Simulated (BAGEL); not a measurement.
# UHF/STO-3G (density fitting with qzvpp-jkfit) run of C3H7O (SMILES CC(C)[O])

What is the vertical ionisation energy of C3H7O at UHF/STO-3G (density fitting with qzvpp-jkfit)? 

The calculation is run with BAGEL 1.2.2.

1 further run of the same task is left out (set aside as unsound or not needed).

## 1. The molecule

The species is C3H7O (11 atoms), meant as a doublet with charge 0. As SMILES, `CC(C)[O]`. The shape is that of a PBE0-D4/def2-TZVP optimisation.

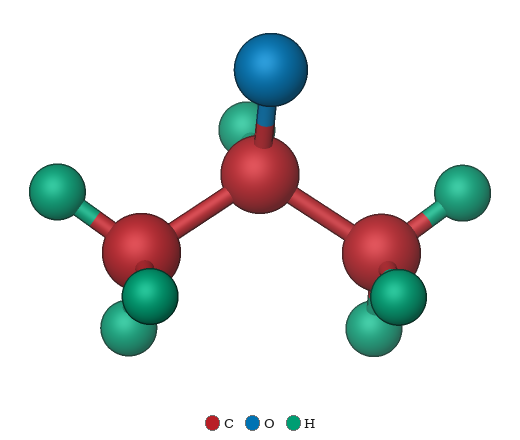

Viewed from a chosen angle; carbon red, oxygen blue, hydrogen teal.

## 2. The energy at UHF/STO-3G (density fitting with qzvpp-jkfit)

File calc.json:

```json
{ "bagel" : [

{
  "title" : "molecule",
  "basis" : "sto-3g",
  "df_basis" : "qzvpp-jkfit",
  "angstrom" : true,
  "geometry" : [
    { "atom" : "C", "xyz" : [   -0.283500,    1.086800,   -0.656500 ] },
    { "atom" : "C", "xyz" : [   -0.446500,   -0.339800,   -0.143500 ] },
    { "atom" : "C", "xyz" : [    0.669000,   -0.779200,    0.798600 ] },
    { "atom" : "O", "xyz" : [   -0.681200,   -1.236900,   -1.140300 ] },
    { "atom" : "H", "xyz" : [   -1.119400,    1.356300,   -1.302900 ] },
    { "atom" : "H", "xyz" : [   -0.231200,    1.796700,    0.171800 ] },
    { "atom" : "H", "xyz" : [    0.640500,    1.169400,   -1.234000 ] },
    { "atom" : "H", "xyz" : [   -1.404900,   -0.387600,    0.422600 ] },
    { "atom" : "H", "xyz" : [    1.626600,   -0.761600,    0.272400 ] },
    { "atom" : "H", "xyz" : [    0.489100,   -1.794500,    1.153400 ] },
    { "atom" : "H", "xyz" : [    0.741300,   -0.109600,    1.658300 ] }
  ]
},
{
  "title" : "uhf",
  "nopen" : 1
},
{
  "title" : "print",
  "file" : "orbitals.molden",
  "orbitals" : true
}

]}
```

Started as:

```console
$ BAGEL_NUM_THREADS=1 BAGEL calc.json > calc.out
```

The log of the run:

```text
* using 1 threads per process

  ===============================================================
  ===============================================================

  *** Geometry ***

  { "atom" : "C", "xyz" : [     -0.535737,      2.053754,     -1.240605 ] },
  { "atom" : "C", "xyz" : [     -0.843763,     -0.642129,     -0.271176 ] },
  { "atom" : "C", "xyz" : [      1.264227,     -1.472475,      1.509135 ] },
  { "atom" : "O", "xyz" : [     -1.287281,     -2.337402,     -2.154855 ] },
  { "atom" : "H", "xyz" : [     -2.115359,      2.563036,     -2.462124 ] },
  { "atom" : "H", "xyz" : [     -0.436905,      3.395271,      0.324655 ] },
  { "atom" : "H", "xyz" : [      1.210370,      2.209846,     -2.331922 ] },
  { "atom" : "H", "xyz" : [     -2.654876,     -0.732458,      0.798598 ] },
  { "atom" : "H", "xyz" : [      3.073829,     -1.439215,      0.514761 ] },
  { "atom" : "H", "xyz" : [      0.924265,     -3.391114,      2.179610 ] },
  { "atom" : "H", "xyz" : [      1.400854,     -0.207114,      3.133733 ] },

  Number of auxiliary basis functions:      428

  Since a DF basis is specified, we compute 2- and 3-index integrals:
    o Being stored without compression. Storage requirement is 0.002 GB

  Number of basis functions:       27
  Number of electrons      :       33

    * METHOD: MOLECULE                             0.14

  *** Open-shell HF ***

  === Nuclear Repulsion ===
   126.0814373202

      * DIIS with orbital gradients will be used.

  === UHF iteration (sto-3g) ===
      0       -189.92018418          0.04784136           0.03
      1       -190.08646681          0.01934319           0.03
      2       -190.11474111          0.00611077           0.03
      3       -190.11810215          0.00228308           0.03
      4       -190.11889688          0.00022076           0.03
      5       -190.11892466          0.00007125           0.03
      6       -190.11893299          0.00003301           0.03
      7       -190.11893538          0.00001969           0.02
      8       -190.11893590          0.00000712           0.03
      9       -190.11893588          0.00000250           0.03
     10       -190.11893592          0.00000131           0.03
     11       -190.11893594          0.00000045           0.03
     12       -190.11893594          0.00000014           0.03
     13       -190.11893594          0.00000009           0.02
     14       -190.11893594          0.00000008           0.02
     15       -190.11893594          0.00000008           0.02
     16       -190.11893594          0.00000007           0.03
     17       -190.11893594          0.00000007           0.03
     18       -190.11893594          0.00000006           0.03
     19       -190.11893594          0.00000003           0.03
     20       -190.11893594          0.00000002           0.03
     21       -190.11893594          0.00000001           0.03
     22       -190.11893594          0.00000000           0.03
    * SCF iteration converged.

    * S^2 (UHF) is 0.7549

    * Permanent dipole moment:
           (   -0.077428,    -0.337253,    -0.381810) a.u.

    * METHOD: UHF                                  0.66

    * METHOD: PRINT                                0.00

  ===============================================================
```

Wall time 0.93 s (1 thread of Arm Neoverse V1, shared host).

## 3. The singlet cation, same level

File calc.json:

```json
{ "bagel": [

{
  "title": "molecule",
  "basis": "sto-3g",
  "df_basis": "qzvpp-jkfit",
  "angstrom": true,
  "geometry": [
    { "atom": "C", "xyz": [   -0.283500,    1.086800,   -0.656500 ] },
    { "atom": "C", "xyz": [   -0.446500,   -0.339800,   -0.143500 ] },
    { "atom": "C", "xyz": [    0.669000,   -0.779200,    0.798600 ] },
    { "atom": "O", "xyz": [   -0.681200,   -1.236900,   -1.140300 ] },
    { "atom": "H", "xyz": [   -1.119400,    1.356300,   -1.302900 ] },
    { "atom": "H", "xyz": [   -0.231200,    1.796700,    0.171800 ] },
    { "atom": "H", "xyz": [    0.640500,    1.169400,   -1.234000 ] },
    { "atom": "H", "xyz": [   -1.404900,   -0.387600,    0.422600 ] },
    { "atom": "H", "xyz": [    1.626600,   -0.761600,    0.272400 ] },
    { "atom": "H", "xyz": [    0.489100,   -1.794500,    1.153400 ] },
    { "atom": "H", "xyz": [    0.741300,   -0.109600,    1.658300 ] }
  ]
},
{ "title": "hf", "charge": 1 },
{ "title": "print", "file": "orbitals.molden", "orbitals": true }

]}
```

Started as:

```console
$ BAGEL_NUM_THREADS=1 BAGEL calc.json > calc.out
```

The log of the run:

```text
* using 1 threads per process

  ===============================================================
  ===============================================================

  *** Geometry ***

  { "atom" : "C", "xyz" : [     -0.535737,      2.053754,     -1.240605 ] },
  { "atom" : "C", "xyz" : [     -0.843763,     -0.642129,     -0.271176 ] },
  { "atom" : "C", "xyz" : [      1.264227,     -1.472475,      1.509135 ] },
  { "atom" : "O", "xyz" : [     -1.287281,     -2.337402,     -2.154855 ] },
  { "atom" : "H", "xyz" : [     -2.115359,      2.563036,     -2.462124 ] },
  { "atom" : "H", "xyz" : [     -0.436905,      3.395271,      0.324655 ] },
  { "atom" : "H", "xyz" : [      1.210370,      2.209846,     -2.331922 ] },
  { "atom" : "H", "xyz" : [     -2.654876,     -0.732458,      0.798598 ] },
  { "atom" : "H", "xyz" : [      3.073829,     -1.439215,      0.514761 ] },
  { "atom" : "H", "xyz" : [      0.924265,     -3.391114,      2.179610 ] },
  { "atom" : "H", "xyz" : [      1.400854,     -0.207114,      3.133733 ] },

  Number of auxiliary basis functions:      428

  Since a DF basis is specified, we compute 2- and 3-index integrals:
    o Being stored without compression. Storage requirement is 0.002 GB

  Number of basis functions:       27
  Number of electrons      :       33

    * METHOD: MOLECULE                             0.14

  *** RHF ***

  === Nuclear Repulsion ===
   126.0814373202

      * DIIS with orbital gradients will be used.

  === RHF iteration (sto-3g) ===
      0       -189.62029530          0.02422738           0.01
      1       -189.71792009          0.01275059           0.01
      2       -189.74641350          0.00309717           0.01
      3       -189.75142444          0.00112719           0.01
      4       -189.75222401          0.00023651           0.01
      5       -189.75225314          0.00003234           0.01
      6       -189.75225341          0.00000851           0.01
      7       -189.75225344          0.00000287           0.01
      8       -189.75225344          0.00000179           0.01
      9       -189.75225344          0.00000137           0.01
     10       -189.75225344          0.00000046           0.01
     11       -189.75225344          0.00000010           0.01
     12       -189.75225344          0.00000004           0.01
     13       -189.75225344          0.00000002           0.01
     14       -189.75225344          0.00000001           0.01
    * SCF iteration converged.

    * Permanent dipole moment:
           (    0.573085,     0.306039,     0.017169) a.u.

    * METHOD: HF                                   0.24

    * METHOD: PRINT                                0.00

  ===============================================================
```

Run time: 0.5 s. Hardware: 1 thread of Arm Neoverse V1, shared host.

## 4. Results

At UHF/STO-3G (density fitting with qzvpp-jkfit):

```
                                          quantity          value
                       doublet C3H7O: total energy  -190.11894 Eh
                      doublet C3H7O: dipole moment         1.31 D
                               doublet C3H7O: ⟨S²⟩          0.755
                      singlet cation: total energy  -189.75225 Eh
                       singlet cation: HOMO energy      -18.86 eV
                       singlet cation: LUMO energy       -7.41 eV
                     singlet cation: HOMO–LUMO gap       11.45 eV
vertical ionisation energy (to the singlet cation)       9.978 eV
```

What this shows: The vertical ionisation energy comes to 9.98 eV (963 kJ/mol). Only the singlet of the ionised species was computed; a triplet could lie lower. In a minimal basis such a difference can be off by several eV, whatever the method.
